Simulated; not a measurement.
## Single-point calculation, with input and output: P

- system: P (12 atoms in the cell)
- method: DFT, gga, plane waves, PAW

The structure was made by a generator, so it may or may not be a known phase.

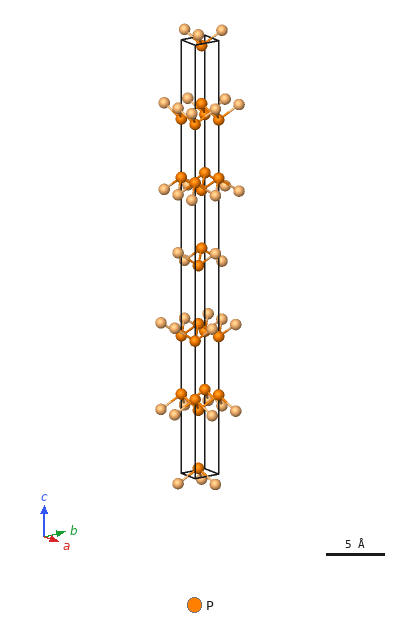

**Figure 1.** The input geometry (ball-and-stick view of the cell of the calculation, seen slightly off an axis; neighbours outside the cell are drawn fainter).

### Input file
```yaml
crystal:
  lattice:
    - [3.2810702309, 0.0, 0.0]
    - [-1.6405351154, 2.8414901716, 0.0]
    - [0.0, 0.0, 38.0634284719]
  atoms:
    - { symbol: P, position: [0.0, 0.0, 0.1827228946] }
    - { symbol: P, position: [0.0, 0.0, 0.6827228946] }
    - { symbol: P, position: [0.0, 0.0, 0.3172771054] }
    - { symbol: P, position: [0.0, 0.0, 0.8172771054] }
    - { symbol: P, position: [0.3333333333, 0.6666666667, 0.5163083473] }
    - { symbol: P, position: [0.6666666667, 0.3333333333, 0.0163083473] }
    - { symbol: P, position: [0.3333333333, 0.6666666667, 0.9836916527] }
    - { symbol: P, position: [0.6666666667, 0.3333333333, 0.4836916527] }
    - { symbol: P, position: [0.3333333333, 0.6666666667, 0.6501063552] }
    - { symbol: P, position: [0.6666666667, 0.3333333333, 0.1501063552] }
    - { symbol: P, position: [0.3333333333, 0.6666666667, 0.8498936448] }
    - { symbol: P, position: [0.6666666667, 0.3333333333, 0.3498936448] }
basis:
  ecutwfc: 420
kpoints:
  mp_grid: { grid: [12, 12, 1] }
hamiltonian:
  xc: gga
scf:
  occupations: { method: fixed }
  max_iter: 80
output:
  forces: true
  eigenvalues: true
  stress: true
```

Run as:
```bash
dft run input.yaml --threads 1 --pin off --max-ram 2560MiB --backend cpu --events-out ev --progress --plain --runs-dir out
```

### Output
```
Error: YAML parse error: error: line 24 column 7: hamiltonian.xc: unknown variant `gga`, expected one of `lda`, `lda-pw`, `pw92`, `pbe`, `pbesol`, `rpbe`, `revpbe`, `blyp`, `pbe0`, `revpbe0`, `b3lyp`, `b3lyp5`, `hse06`, `wpbeh`, `hiss`, `lc_wpbe`, `cam_b3lyp`, `hf`, `r2scan`, `r2scanh`, `r2scan0`, `r2scan50`
  --> <input>:24:7
   |
22 |   mp_grid: { grid: [12, 12, 1] }
23 | hamiltonian:
24 |   xc: gga
   |       ^ hamiltonian.xc: unknown variant `gga`, expected one of `lda`, `lda-pw`, `pw92`, `pbe`, `pbesol`, `rpbe`, `revpbe`, `blyp`, `pbe0`, `revpbe0`, `b3lyp`, `b3lyp5`, `hse06`, `wpbeh`, `hiss`, `lc_wpbe`, `cam_b3lyp`, `hf`, `r2scan`, `r2scanh`, `r2scan0`, `r2scan50`
25 | scf:
26 |   occupations: { method: fixed }
   |
```

### Outcome

| quantity | value |
| --- | --- |
| outcome | refused by the program |
| space group (tolerance 0.01 Å) | P6₃/mmc (194) |
| hardware | 1 thread of Arm Neoverse V1, 24 GiB of memory available, shared host |

### What went wrong

A setting was made wrong on purpose: an unknown functional (`hamiltonian.xc`). The program refused the input: “YAML parse error: error: line 24 column 7: hamiltonian.xc: unknown variant `gga`, expected one of `lda`, `lda-pw`, `pw92`, `pbe`, `pbesol`, `rpbe`, `revpbe`, `blyp`, `pbe0`, `revpbe0`, `b3lyp`, `b3lyp5`, `hse06`, `wpbeh`, `hiss`, `lc_wpbe`, `cam_b3lyp`, `hf`, `r2scan`, `r2scanh`, `r2scan0`, `r2scan50` --> …”

The run behind this (12 atoms in its input) lasted 0.02 s of wall time on one thread of Arm Neoverse V1. The machine was shared, so the time is rough. The program was a development build.
